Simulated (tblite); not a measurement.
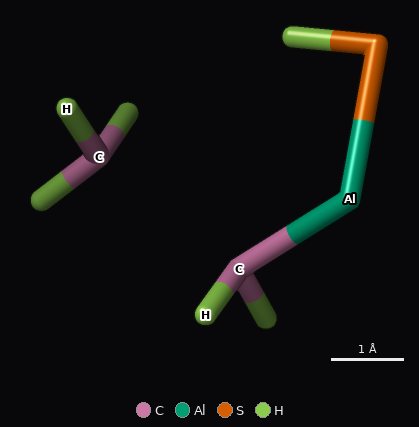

*The input geometry (stick view, seen at a tilt). Sticks mark near contacts.*

Bond lengths as drawn: Al–C 2.03 Å, Al–S 2.23 Å, C–H 1.09 to 1.10 Å and H–S 1.33 Å.

Energy and gradient calculation of C2H6AlS

The run: energy and gradient calculation of C2H6AlS, multiplicity 2. Method and program: GFN2-xTB, U-SCC (tblite 0.8.0).

A bond length was changed on purpose from its optimised value.

## The input (run.py)
```python
import json
import numpy as np
from ase import Atoms
from ase.units import Bohr
from tblite.ase import TBLite
from ase.units import kJ, mol as mol_
from ase.units import Debye

molecule = Atoms(["C", "C", "Al", "S", "H", "H", "H", "H", "H", "H"], positions=Bohr * np.array([
    [-2.310706, 3.233900, -1.016574],
    [-0.977725, -1.422756, 0.932996],
    [2.766389, -2.291822, 0.925097],
    [5.533043, -0.110322, -1.400136],
    [-4.344637, 3.535878, -0.875242],
    [-1.369150, 4.756320, 0.003859],
    [-1.786250, 3.374703, -3.003603],
    [-1.647312, -1.542111, 2.898424],
    [-2.028149, -2.898349, -0.086984],
    [3.794759, 1.643022, -1.843730],
]))
start = molecule.get_positions()

molecule.calc = TBLite(
    method="GFN2-xTB",
    charge=0,
    multiplicity=2,
    accuracy=0.1,
    spin_polarization=1.0,
    verbosity=0,
)
print(f"Potential energy: {molecule.get_potential_energy() / (kJ / mol_):.6f} kJ/mol")
print(f"Dipole: {np.linalg.norm(molecule.get_dipole_moment()) / Debye:.4f} D")
for a, q in zip(molecule, molecule.get_charges()):
    print(f"{a.symbol}{a.index + 1} {q:+.4f}")
print("Forces (eV/angstrom):")
for a, F in zip(molecule, molecule.get_forces()):
    print(f"{a.symbol:<2} {F[0]:11.6f} {F[1]:11.6f} {F[2]:11.6f}")
json.dump(dict(energy=molecule.get_potential_energy(), forces=molecule.get_forces().tolist(), dipole=molecule.get_dipole_moment().tolist(), charges=molecule.get_charges().tolist(),
               symbols=molecule.get_chemical_symbols(), start=start.tolist(), final=molecule.positions.tolist()), open("results.json", "w"))
```

Machine: 1 thread of Intel Xeon @ 2.50GHz (Skylake/Cascade Lake), 189 GiB of memory available, shared host.

Launched with:
```bash
python run.py
```

## The program's output
```
Potential energy: -30096.684152 kJ/mol
Dipole: 2.2361 D
C1 -0.1324
C2 -0.2115
Al3 +0.3281
S4 -0.3370
H5 +0.0308
H6 +0.0266
H7 +0.0266
H8 +0.0380
H9 +0.0383
H10 +0.1925
Forces (eV/angstrom):
C    -0.252165    0.926116   -0.387320
C     1.239963    0.034330   -0.027166
Al   -1.588284    1.103238   -0.572452
S     0.092427   -0.275131    0.210571
H     0.249581   -0.693244    0.287810
H     0.172181   -0.683614    0.264527
H     0.180759   -0.662891    0.294343
H    -0.032784    0.208958   -0.065717
H     0.020421    0.186504   -0.112126
H    -0.082100   -0.144265    0.107531
```

## Results in brief

```csv
quantity,value
outcome,converged
total energy,−11.463222 hartree
largest force,2.017 eV/Å
dipole moment,2.24 D
peak memory,0.068 GiB
```

The tblite run behind this (10 atoms in its input) took 0.5 s of wall time on one thread of Intel Xeon at 2.5 GHz (Skylake/Cascade Lake). The machine was shared, so the time is rough.
